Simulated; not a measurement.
# BW: one candidate of a structure search, part 2 of 2

The task: take a trial cell of BW to zero force and stress.

DFT PBE, scalar-relativistic, plane waves, PAW. Earlier steps stand in the parts before.

## Step 4: Full relaxation

The end of the coarse run is made exact in the group found at a tolerance of 0.06 Å and reduced to its primitive cell.

input.yaml reads:

```yaml
crystal:
  lattice:
    - [2.7334313532, 0.0, 0.0]
    - [-1.3667156766, 2.3672209914, 0.0]
    - [0.0, 0.0, 4.3998700477]
  atoms:
    - { symbol: B, position: [0.0, 0.0, 0.5] }
    - { symbol: W, position: [0.0, 0.0, 0.0] }
basis:
  ecutwfc: 420
kpoints:
  mp_grid: { grid: [24, 24, 12] }
hamiltonian:
  xc: pbe
scf:
  occupations: { method: gaussian, width: 0.1 }
output:
  forces: true
  stress: true
  eigenvalues: true
  write_density: true
  write_potential: true
  elf: true
  volumetric_format: npy
relax:
  adjacent_minimum: "off"
  f_tol: 0.01
  max_steps: 80
  cell: { stress_tol: 0.05 }
```

Launch:

```console
$ dft run input.yaml --threads 1 --pin off --max-ram 2560MiB --backend cpu --events-out ev --progress --plain --runs-dir out
```

Standard output, shortened:

```text
Warning: RAYON_NUM_THREADS=1 ignored (pool sized by the plan → 1); use --threads N
[...]
Pseudopotentials: kind: paw
Pseudopotential: B, paw, valence charge 3, recommended cutoff 420 eV (normal), B.paw
Pseudopotential: W, paw, valence charge 14, recommended cutoff 420 eV (normal), W.paw
Functional definition: PBE
[...]
Crystal: 2 atoms, lattice volume = 28.470 Å³
[...]
  cell:  # Å, volume = 28.5142 Å³
    - [2.7270251521286815, -2.758500275887255e-33, 2.6435627643919525e-33]
    - [-1.3635125760643407, 2.361673058502561, -1.4710895894000228e-33]
    - [4.255212999067226e-33, -2.7751389124351476e-34, 4.427436582886164]
  atoms:
    - { symbol: B, position: [3.1635486855975944e-34, -5.084891607594416e-36, 0.49999999999999994] }
    - { symbol: W, position: [-3.1635486855975952e-34, 5.084891607594428e-36, -1.0829116277703931e-36] }
```

Run time: 50 s. Hardware: 1 thread of Intel Xeon Platinum 8259CL at 2.50GHz (Skylake/Cascade Lake), shared host; peak memory 0.52 GiB.

Step by step:

```csv
step,E - E(step 1) (eV/cell),largest force component (eV/Å),pressure (GPa),volume (Å³)
1,0.0000,0.0000,0.61,28.47
2,-0.0014,0.0000,0.99,28.34
3,-0.0027,0.0000,-0.06,28.52
4,-0.0027,0.0000,0.00,28.51
5,-0.0027,0.0000,0.00,28.51
```

Step 1 is the start. Step 5 repeats the geometry before it on a plane-wave basis chosen anew for that cell, so its energy need not be comparable with the rows above.

|  | before | after | change |
| --- | --- | --- | --- |
| a (Å) | 2.733 | 2.727 | -0.2 % |
| b (Å) | 2.733 | 2.727 | -0.2 % |
| c (Å) | 4.400 | 4.427 | +0.6 % |
| volume (Å³/atom) | 14.23 | 14.26 | +0.2 % |
| shortest distance (Å) | 2.200 | 2.214 | +0.6 % |
| space group (0.01 Å) | P6/mmm | P6/mmm | same |

Forces and stress were held to the start's 24 operations: a distortion of lower symmetry was not tested.

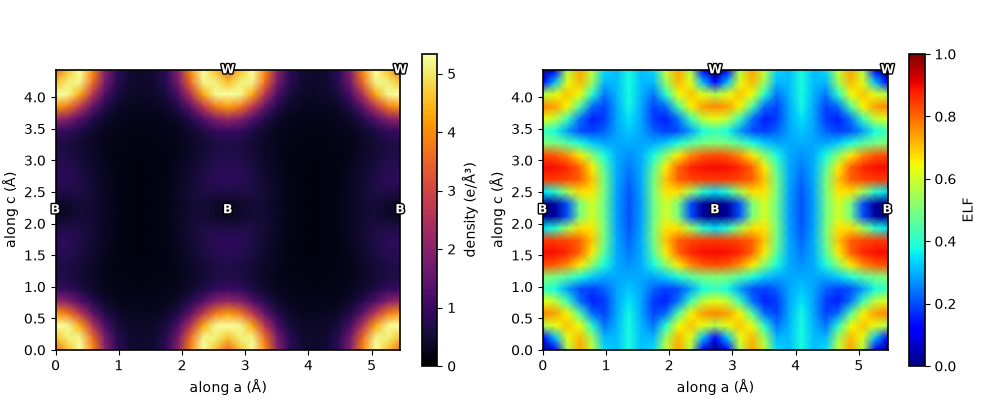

Density (left) and ELF (right) in a lattice plane of the grid's cell (edges 2.73 and 4.43 Å, at 0.000 of the third edge), which holds B and W. Only atoms in the plane are labelled. Both are smooth fields of the valence electrons: close to the nuclei they are not physical.

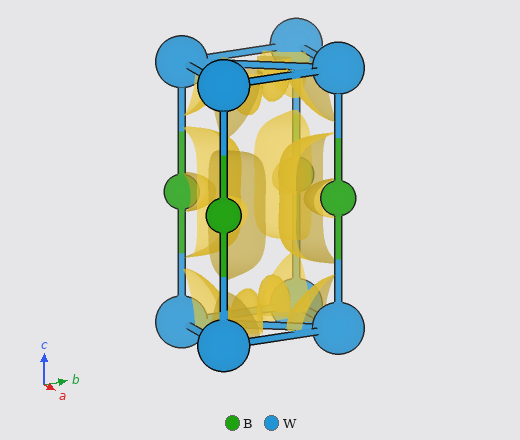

Surface of ELF = 0.46, drawn in one cell.

Outside the cores ELF peaks at 0.90 in the shell around B, 0.7 Å from B; 0.52 between the atoms, 1.5 Å from W.

## Step 5: Changing settings: hubbard.sites [{species: W, l: d, u_eff: 4.0}], hubbard.double_counting fll

input.yaml: that of step 4 with these lines changed.

```diff
@@ -14,2 +14,3 @@
   xc: pbe
+  hubbard: { sites: [{ species: W, l: d, u_eff: 4.0 }], double_counting: fll }
 scf:
@@ -18,8 +19,4 @@
   forces: true
+  eigenvalues: true
   stress: true
-  eigenvalues: true
-  write_density: true
-  write_potential: true
-  elf: true
-  volumetric_format: npy
 relax:
```

Launch:

```console
$ dft run input.yaml --threads 1 --pin off --max-ram 2560MiB --backend cpu --events-out ev --progress --plain --runs-dir out
```

Standard output, shortened:

```text
Warning: RAYON_NUM_THREADS=1 ignored (pool sized by the plan → 1); use --threads N
B: projections on atomic orbitals take those of the free atom [He] 2s2 2p1, of charge +0.00 (hamiltonian.pseudopotentials.projection_atoms); the dataset's partial waves leave at most 3.0e-9 of an orbital's norm unspanned inside its sphere
[...]
  cell:  # Å, volume = 28.7734 Å³
    - [2.7364767215181796, 1.3792501379436275e-33, -2.9021721652563826e-33]
    - [-1.3682383607590898, 2.369858357699498, 1.5008554850295402e-33]
    - [-4.671483835932499e-33, 9.250463041450492e-35, 4.4368801657727905]
  atoms:
    - { symbol: B, position: [4.440975925378422e-34, -4.237409672995391e-37, 0.49999999999999994] }
    - { symbol: W, position: [-4.440975925378421e-34, 4.237409672995357e-37, 2.992255813576086e-37] }
```

Wall time 89 s (1 thread of Intel Xeon Platinum 8259CL at 2.50GHz (Skylake/Cascade Lake), shared host); peak memory 0.59 GiB.

| run | ending | energy change | pressure (GPa) | gap (eV) | force (eV/Å) | cycles | time |
| --- | --- | --- | --- | --- | --- | --- | --- |
| step 4 | converged | 0 | 0.0 | 0.00 | 0.00 | - | 50 s |
| variant | converged | +2.38 eV/atom (U changed: no physical gain or loss) | 0.0 | 0.00 | 0.00 | - | 89 s |

Changing the Hubbard U moves the energy by +2.38 eV/atom, and the final volume goes from 28.51 to 28.77 Å³. The U term adds an energy of its own, so the shift says nothing about which run is better.

## Step 6: What came out

This closing draws on all 2 parts. Changes of volume or cell count from the first structure of part 1.

| quantity | value |
| --- | --- |
| symmetry at the end (tolerance 0.05 Å) | space group P6/mmm (No. 191) |
| conventional cell | a = 2.727 Å, b = 2.727 Å, c = 4.427 Å, α = 90.00°, β = 90.00°, γ = 120.00° |
| volume | 14.26 Å³/atom |
| energy over the elements | +1.59 eV/atom |
| gap on the mesh | none (metal) |

What this shows: The symmetry goes from space group P6mm (No. 183) to space group P6/mmm (No. 191), and the volume per atom shrinks by 3.3 % from the first guess. With a positive formation energy it can't be a ground state. No finished test with a distortion of lower symmetry is shown, so the end may be a saddle point. Spin-orbit coupling is left out for W. Where forces pass 15 eV/Å atoms stand far too close, the PAW spheres overlap strongly and those numbers are rough.
